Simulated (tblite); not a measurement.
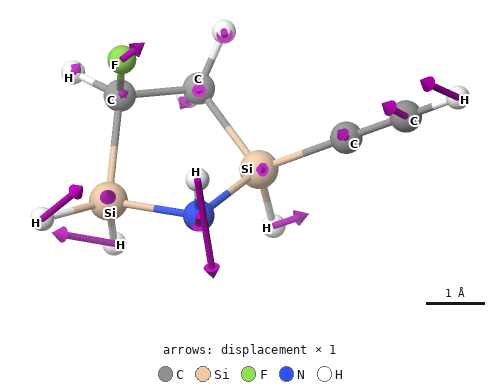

A relaxation of C₄H₈FNSi₂. The starting structure is drawn; purple arrows show the displacements, at their true length. The two geometries are superimposed by the best rigid fit.

Style: ball-and-stick. Shown at a tilt.

Theory: GFN2-xTB geometry optimisation, gas phase in tblite 0.8.0. 

### Atoms of which element are displaced furthest, and by how much?

Hydrogen: up to 2.11 Å, against 0.73 Å for nitrogen.

### Describe the change and its energy.

An H atom moves most after the best rigid fit: 2.11 Å. Largest moves by element: H 2.11 Å, N 0.73 Å, C 0.67 Å, F 0.53 Å, Si 0.39 Å. Among the contacts that change: N–Si 1.804 → 1.728 Å, H–N 1.071 → 1.005 Å, C–Si 1.798 → 1.852 Å, C–Si 1.872 → 1.920 Å. Bond angles that change, for instance: Si–N–Si 96.8° → 118.7°, Si–N–H 106.3° → 120.7°, Si–N–H 107.6° → 120.3°. Among other motions, torsion angles change about C–Si by about 35°, C–Si by about 30°. After 136 geometry steps the energy has fallen by 21.7 kcal/mol. The run took 1.5 s on 1 thread of Intel(R) Xeon(R) Platinum 8488C, with other jobs on the host.
